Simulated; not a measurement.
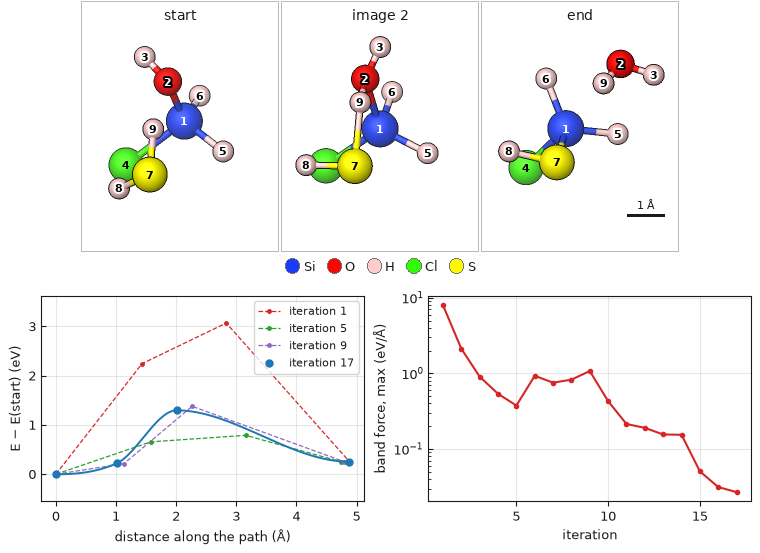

NEB run on SiH5SOCl, made up at the start of SiH$_{3}$OCl and H₂S. Images are numbered from 0 (start) to 3 (end). The plot follows the band through its iterations. The picture is a ball-and-stick view, seen from a free direction.

Theory: RKS PBE0/def2-SVP. Run with 2 movable images; climbing image; force threshold 0.05 eV/Å; iteration limit 60; starting path through a guess of the saddle point.

Did the band converge, and can the barrier be trusted?

Answer. The run is converged, with reservations. The band converged in 17 iterations. The largest component of the band force went from 8 to 0.027 eV/Å. The climbing image converged on the top of the path. Its curvatures weren't checked. So few images resolve the path coarsely. The first iteration put the highest image at 3.07 eV. The highest point, image 2, lies 1.30 eV above the start and 1.04 eV above the end; the end is at +0.26 eV relative to the start.

Limits of the set-up: the start holds two separate molecules, 2.3 Å apart at their closest, whose relative position is a soft coordinate and is computed without a dispersion correction.

Cost: 73 s on 2 threads of Arm Neoverse V2 (shared host), peak memory 0.19 GiB.
